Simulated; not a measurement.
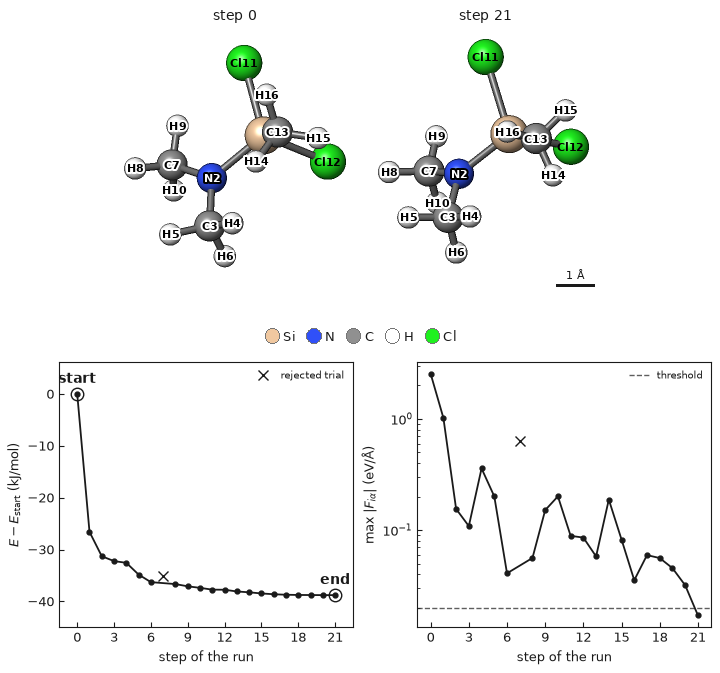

First and last geometry of a relaxation of C₃H₉Cl₂NSi, with the history of the run. A ball-and-stick model, seen from a free direction.

The run prepares the start of a later molecular dynamics calculation, from a guessed geometry.

Method: RKS B3LYP/6-31G. Set-up: no spin polarisation; force threshold 0.02 eV/Å; at most 40 steps.

> Read the history and describe the run.

It converged. The atom that moves furthest after the best rigid fit is an H atom (1.36 Å). By element the largest moves are H 1.36 Å, Cl 0.54 Å, C 0.43 Å, N 0.16 Å, Si 0.15 Å. Some distances before and after: Cl–Si 2.128 → 2.215 Å, N–Si 1.820 → 1.742 Å, C–Si 1.869 → 1.888 Å, C–H 1.110 → 1.093 Å. Among the angles between lasting bonds that change: C–N–C 120.0° → 114.3°, Cl–Si–Cl 109.5° → 103.8°, N–Si–C 109.5° → 114.7°. Among other motions, groups turn about C–Si by about 55°, N–Si by about 30°. After 20 accepted moves (21 points after the start) the energy has fallen by 38.8 kJ/mol. Largest force component: 2.5 eV/Å at the start, 0.017 eV/Å at the end. The line search rejected the trial step at point 7 of the run, counted from 0.

| step | E − E(0), kJ/mol | largest force component, eV/Å | note |
| --- | --- | --- | --- |
| 0 | 0.00 | 2.5406 |  |
| 1 | -26.59 | 1.0209 |  |
| 2 | -31.29 | 0.1550 |  |
| 3 | -32.23 | 0.1086 |  |
| 4 | -32.56 | 0.3585 |  |
| 5 | -34.82 | 0.2012 |  |
| 6 | -36.28 | 0.0409 |  |
| 7 | -35.20 | 0.6294 | rejected |
| 8 | -36.66 | 0.0562 |  |
| 9 | -37.09 | 0.1511 |  |
| 10 | -37.39 | 0.2012 |  |
| 11 | -37.73 | 0.0888 |  |
| 12 | -37.75 | 0.0857 |  |
| 13 | -38.09 | 0.0580 |  |
| 14 | -38.25 | 0.1881 |  |
| 15 | -38.46 | 0.0823 |  |
| 16 | -38.62 | 0.0355 |  |
| 17 | -38.72 | 0.0596 |  |
| 18 | -38.76 | 0.0561 |  |
| 19 | -38.77 | 0.0455 |  |
| 20 | -38.79 | 0.0319 |  |
| 21 | -38.79 | 0.0172 |  |

Limits of the set-up: the basis has no polarisation functions, which atoms past neon need.

A run of the B3LYP/6-31G relaxation behind this (16 atoms in its input) needed 2 min of wall time on 2 threads of Arm Neoverse V2, with a peak memory of 0.28 GiB. The command was `dft run input.yaml --threads 2 --pin off --max-ram 3072MiB --backend cpu --events-out ev --progress --plain --runs-dir out`. The host was shared, so the time is rough. The program was a development build.
